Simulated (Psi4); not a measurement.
# UB2PLYP/def2-SVPD (density fitting for correlation) run of GaHClO (SMILES [O][GaH][Cl])

Aim: the vertical doublet–quartet gap of GaHClO at UB2PLYP/def2-SVPD (density fitting for correlation), from 2 runs. 

The calculation is run with Psi4 1.11.

1 further run of the same task is left out (set aside as unsound or not needed).

## (1) The system as given

The species is GaHClO (4 atoms), meant as a doublet with charge 0. As SMILES, `[O][GaH][Cl]`. The coordinates come from a PBE0-D4/def2-TZVP relaxation.

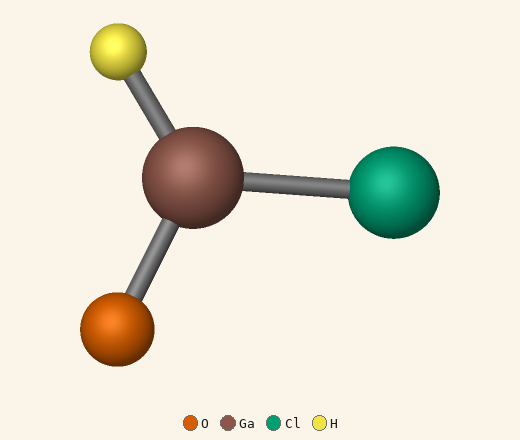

Viewed from a chosen angle; oxygen orange, gallium brown, chlorine teal, hydrogen yellow.

## (2) A single-point energy at UB2PLYP/def2-SVPD (density fitting for correlation)

Input file calc.in:

```
memory 2200 MB

molecule {
  0 2
  O     -1.739800    -0.117700    -0.212200
  Ga     0.030900     0.144300    -0.061200
  Cl     1.050700    -1.557300     0.708800
  H      0.713700     1.470500    -0.455700
  symmetry c1
  no_reorient
  no_com
}

set basis def2-SVPD
set reference uks
set puream true
set e_convergence 1e-09
set d_convergence 1e-08
set scf_type pk
set dft_radial_points 99
set dft_spherical_points 590
set num_frozen_docc 15
set maxiter 100

e_tot, wfn = energy("b2plyp", return_wfn=True)
print_variables()
```

Launch:

```sh
$ psi4 -i calc.in -o calc.out -n 1
```

calc.out:

```text
[...]
  Running in c1 symmetry.
[...]
  Nuclear repulsion =  240.936454910321658
[...]
  Multiplicity = 2
[...]
  Nalpha       = 29
  Nbeta        = 28
[...]
    Number of basis functions: 96
[...]
   @UKS iter   1: -2457.69727900180578   -2.05670e+00   2.64882e-02 DIIS/ADIIS
[...]
   @UKS iter  21: -2459.69325106682936   -7.27596e-12   9.65462e-09 DIIS
[...]
   @S^2 Observed:                7.559187723E-01
[...]
    Orbital Energies [Eh]
    ---------------------
    Alpha Occupied:
       1A   -375.207189     2A   -102.893995     3A    -46.899321
       4A    -41.488909     5A    -41.485774     6A    -41.484742
       7A    -19.800129     8A     -9.925289     9A     -7.570087
      10A     -7.566041    11A     -7.565497    12A     -5.930571
      13A     -4.140882    14A     -4.135249    15A     -4.132346
      16A     -1.133543    17A     -1.055836    18A     -1.048791
      19A     -1.045865    20A     -1.045482    21A     -1.023030
      22A     -0.927393    23A     -0.547834    24A     -0.519805
      25A     -0.454514    26A     -0.439791    27A     -0.424824
      28A     -0.399141    29A     -0.388641
    Alpha Virtual:
[...]
  @UKS Final Energy: -2459.69325106682936
   => Energetics <=
    Nuclear Repulsion Energy =            240.9364549103216575
    One-Electron Energy =               -3902.7638600852724267
    Two-Electron Energy =                1255.5855589108512049
    DFT Exchange-Correlation Energy =     -53.4514048027293072
    Empirical Dispersion Energy =           0.0000000000000000
    VV10 Nonlocal Energy =                  0.0000000000000000
    Total Energy =                      -2459.6932510668293617
[...]
 Multipole Moments:
 ------------------------------------------------------------------------------------
     Multipole            Electronic (a.u.)      Nuclear  (a.u.)        Total (a.u.)
 ------------------------------------------------------------------------------------
 L = 1.  Multiply by 2.5417464519 to convert [e a0] to [Debye]
 Dipole X            :        -10.1328786           10.6110012            0.4781225
 Dipole Y            :         41.2802036          -40.5760104            0.7041932
 Dipole Z            :        -15.3084969           15.1161083           -0.1923887
 Magnitude           :                                                    0.8726412
[...]
```

Wall time 21 s (1 thread of Intel Xeon at 2.60GHz (Ice Lake), shared host); peak memory 0.9 GiB.

## (3) The quartet

Input file input.in:

```
memory 2.2 GB

molecule mol {
  0 4
  O
  Ga 1 r2
  Cl 2 r3 1 a3
  H 2 r4 1 a4 3 d4

  r2 = 1.796336
  r3 = 2.127988
  a3 = 112.71711
  r4 = 1.542936
  a4 = 122.68972
  d4 = 179.95921
  symmetry c1
  no_reorient
  no_com
}

set globals {
  basis                def2-SVPD
  reference            uks
  puream               true
  e_convergence        1e-09
  d_convergence        1e-08
  scf_type             pk
  dft_radial_points    99
  dft_spherical_points 590
  num_frozen_docc      15
  maxiter              100
}

energy('b2plyp')
```

Launch:

```sh
$ psi4 -n 1 input.in input.out
```

input.out:

```text
[...]
  Running in c1 symmetry.
[...]
  Nuclear repulsion =  240.936490347664176
[...]
  Multiplicity = 4
[...]
  Nalpha       = 30
  Nbeta        = 27
[...]
    Number of basis functions: 96
[...]
   @UKS iter   1: -2457.06914793813348   -1.42856e+00   2.73663e-02 ADIIS/DIIS
[...]
   @UKS iter  26: -2459.47314218289921   -1.13687e-11   7.89775e-09 DIIS
[...]
   @S^2 Observed:                3.764076173E+00
[...]
    Orbital Energies [Eh]
    ---------------------
    Alpha Occupied:
       1A   -375.185211     2A   -102.884276     3A    -46.878823
       4A    -41.467588     5A    -41.466091     6A    -41.464853
       7A    -20.023465     8A     -9.914881     9A     -7.560489
      10A     -7.555985    11A     -7.554980    12A     -5.909193
      13A     -4.117610    14A     -4.114804    15A     -4.112666
      16A     -1.333747    17A     -1.035004    18A     -1.028100
      19A     -1.026679    20A     -1.022960    21A     -1.020318
      22A     -0.917477    23A     -0.711652    24A     -0.701214
      25A     -0.672631    26A     -0.496562    27A     -0.419290
      28A     -0.395032    29A     -0.382287    30A     -0.155911
    Alpha Virtual:
[...]
  @UKS Final Energy: -2459.47314218289921
   => Energetics <=
    Nuclear Repulsion Energy =            240.9364903476641757
    One-Electron Energy =               -3901.9454534052383678
    Two-Electron Energy =                1254.9392046951363682
    DFT Exchange-Correlation Energy =     -53.4033838204618405
    Empirical Dispersion Energy =           0.0000000000000000
    VV10 Nonlocal Energy =                  0.0000000000000000
    Total Energy =                      -2459.4731421828996645
[...]
 Multipole Moments:
 ------------------------------------------------------------------------------------
     Multipole            Electronic (a.u.)      Nuclear  (a.u.)        Total (a.u.)
 ------------------------------------------------------------------------------------
 L = 1.  Multiply by 2.5417464519 to convert [e a0] to [Debye]
 Dipole X            :          0.0042824            0.0009169            0.0051993
 Dipole Y            :          1.1060282           -0.6152189            0.4908093
 Dipole Z            :         -1.2310916            0.0658202           -1.1652713
 Magnitude           :                                                    1.2644280
[...]
```

Wall time 26 s (1 thread of Intel Xeon at 2.60GHz (Ice Lake), shared host); peak memory 0.91 GiB.

## (4) Results

Level: UB2PLYP/def2-SVPD (density fitting for correlation), 15 core orbitals frozen.

| quantity | value |
| --- | --- |
| doublet: total energy | -2459.86132 Eh |
| doublet: HOMO energy (SCF part's orbitals) (highest over α and β) | -10.45 eV |
| doublet: LUMO energy (SCF part's orbitals) (lowest over α and β) | -2.16 eV |
| doublet: ⟨S²⟩ | 0.756 |
| quartet: total energy | -2459.63302 Eh |
| quartet: HOMO energy (SCF part's orbitals) (highest over α and β) | -4.24 eV |
| quartet: ⟨S²⟩ | 3.764 |
| vertical energy of the quartet above the doublet | 6.212 eV |

In words: At this shape the quartet lies 6.21 eV (599 kJ/mol) above the doublet.
